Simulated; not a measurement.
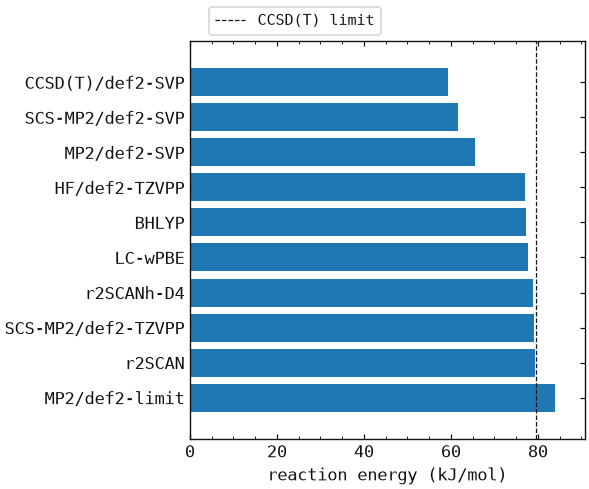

Electronic reaction energy of CH₇ClGeSi ([CH3][GeH]([SiH3])[Cl]) + Si₂NH₆Cl ([SiH3]N[SiH2]Cl) → CH₈ClNSi₂ (CN([SiH3])[SiH2]Cl) + GeSiH₅Cl ([SiH3][GeH2][Cl]) (SMILES in brackets) at several levels (functionals in def2-TZVPP unless a basis is named), isolated molecules at PBE0-D4 triple-zeta geometries, minima by their frequencies, no zero-point or thermal terms. The line is frozen-core CCSD(T) at the basis limit (MP2 extrapolated from triple and quadruple zeta, plus CCSD(T) less MP2 in a smaller set). No dispersion term is added to BHLYP, LC-wPBE and r2SCAN. The distance of CCSD(T)/def2-SVP, SCS-MP2/def2-SVP, MP2/def2-SVP and SCS-MP2/def2-TZVPP to the limit includes basis error.

### What do zero-point energy and temperature add?

Zero-point change −2.0 kJ/mol; at 298.15 K and 1 bar the CCSD(T) limit plus thermal terms gives an enthalpy of reaction of 76.4 and a free energy of 79.1 kJ/mol (harmonic PBE0-D4 modes, ideal gas).

### What range do the values span, the line included?

From 59.4 kJ/mol (CCSD(T)/def2-SVP) to 84.0 kJ/mol (MP2/def2-limit).

Note: no scalar relativity up to krypton; outer-core shells are correlated without core-valence functions, which makes the correlated values less sure; one conformer of each flexible molecule.
